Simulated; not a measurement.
# H₄S₂Si: what the fields show

```xyz
7

Si   -0.1551   -0.3068    0.5135
S     1.5753   -0.7733   -0.6402
S    -1.3024    1.3130   -0.2631
H    -1.4752    0.7495   -1.4710
H    -0.9099   -1.5820    0.5352
H     0.1775    0.1335    1.8889
H     2.0898    0.4661   -0.5633
```

The reactant side of a reaction path; geometry: PBE0-D4/def2-TZVP.

Method: RKS PBE0-D4/def2-TZVPP.

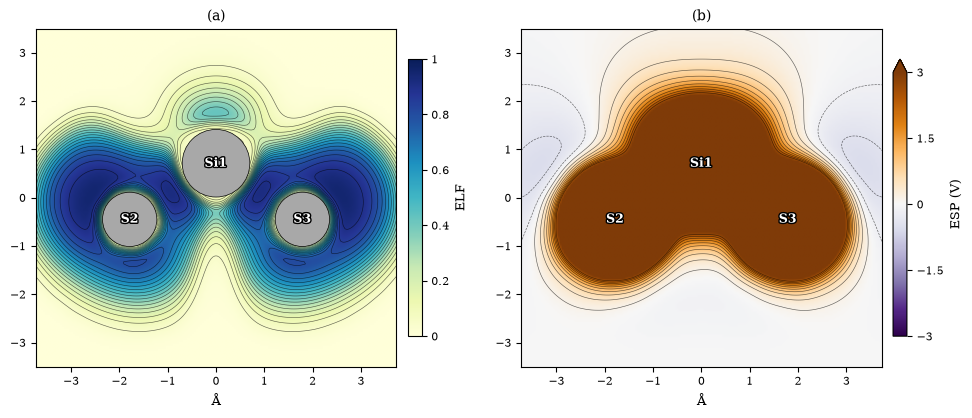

Figure 1. (a) electron localisation function; (b) electrostatic potential on the plane of atoms S2, Si1 and S3. Grey discs cover the atomic cores in the ELF map.

Interpret the plot.

Answer.
- The plane passes through Si and S nuclei.
- Si–S (2.13 Å): the ELF peaks at about 0.90 between the atoms: a shared electron pair.
- The ELF also peaks beside S2 and S3, away from the bonds: lone-pair regions.
- In this plane, outside the dense part of the molecule, the potential is most negative (−0.5 V) near S2 and S3.

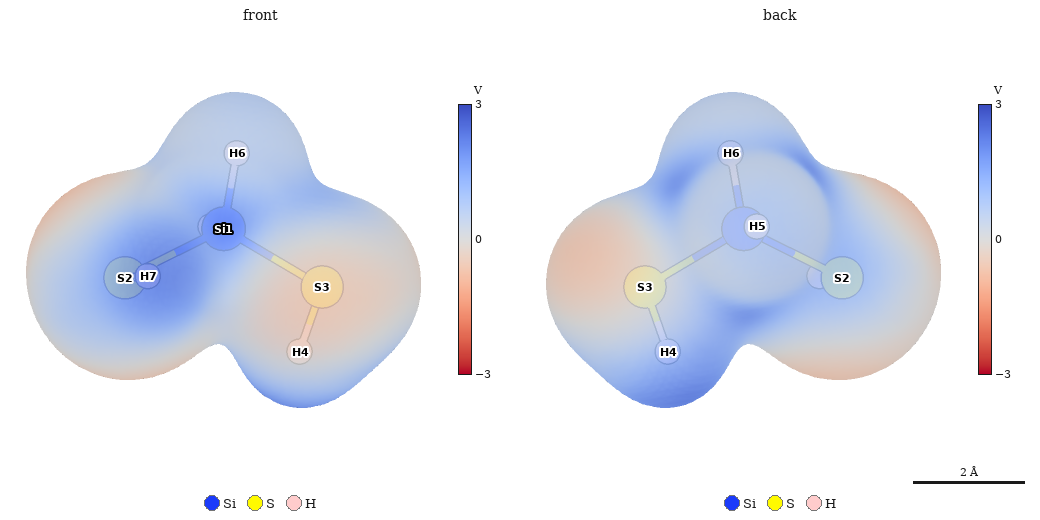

Figure 2. The molecular electrostatic potential painted on the density surface at 0.004 e/bohr³, seen from the front and from behind; red is negative and blue positive.

Which sites attract a positive test charge, and which a negative one?

Answer. A positive charge is drawn to the negative regions and a negative charge to the positive ones. The most negative region (about −0.6 V, or −14 kcal/mol for a unit charge) lies over S2 and S3, the most positive (about +2.1 V, or +48 kcal/mol for a unit charge) over H4 and H7.

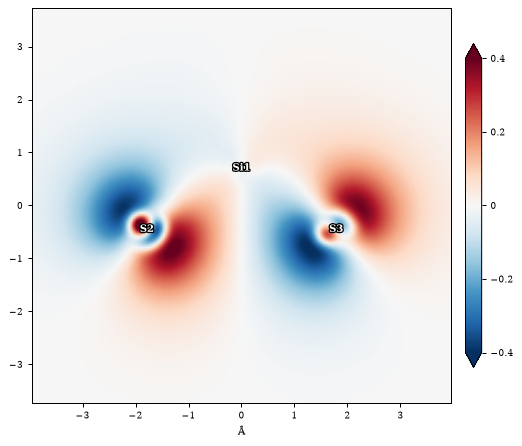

Figure 3. The HOMO on the plane of atoms S2, Si1 and S3 (values in Å⁻³ᐟ²; the overall sign is arbitrary).

Describe this orbital and give its energy.

Answer. By Hirshfeld shares it lies mainly on S2 (about 40 %) and S3 (about 40 %); largely a combination of lone pairs on S2 and S3. Its energy is −7.48 eV.

Run time: the PBE0-D4/def2-TZVPP run behind this (7 atoms in its input) took 3.1 s of wall time on 2 threads of Intel Xeon Platinum 8175M. Launch command: `dft run in.yaml --threads 2 --pin off --events-out ev --progress --plain --max-ram 4352MiB`. The host was shared, and the program was a development build.
